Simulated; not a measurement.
# F on Ni(100): the work function

The potential energy of an electron, averaged over planes parallel to the surface, for a clean slab of Ni(100) and one with F on its upper face (PBE). Zero is each slab's Fermi level.

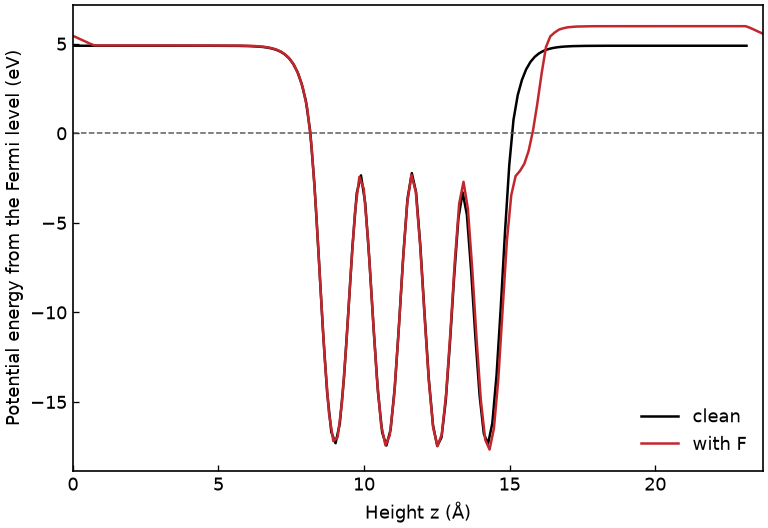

There is one F atom to 12.4 Å² of surface. F raises the work function of the covered face from 4.88 to 5.98 eV; the bare lower face of the same slab stays at 4.90 eV. A rise means that the layer carries a dipole with its negative end outwards, of 0.07 e Å for each adsorbate. The slopes at the cell's edges are the counter-step of the dipole correction.

Unless a measurement is named, the values are calculated.

Measured cost of the runs behind these results (PBE, spin-polarised, cutoff 420 eV), all on 4 threads of Arm Neoverse V1, shared host:

| run | formula | atoms | k-mesh | wall time |
| --- | --- | --- | --- | --- |
| relaxation of atoms | Ni | 4 | 12×12×1 | 46 s |
| relaxation of atoms and DOS | Ni8F | 18 | 6×6×1 | 13 min |
